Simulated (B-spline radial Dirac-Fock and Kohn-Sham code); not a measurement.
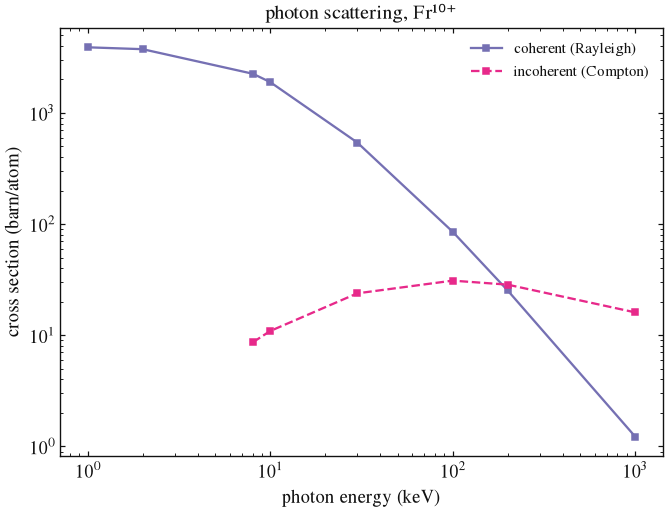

Coherent and incoherent photon scattering cross sections against photon energy, computed at the marked points and joined by straight lines. It refers to Fr¹⁰⁺ in the configuration [Xe] 4f14 5d9. The calculation used Thomson × f² and Klein–Nishina × S on Dirac–Fock densities, without anomalous dispersion (a B-spline radial code).

### What are the two cross sections at 1.000 MeV?

Coherent 1.23 b, incoherent 16.1 b.

### Where does Compton scattering overtake Rayleigh scattering?

Between 100 keV and 200 keV.
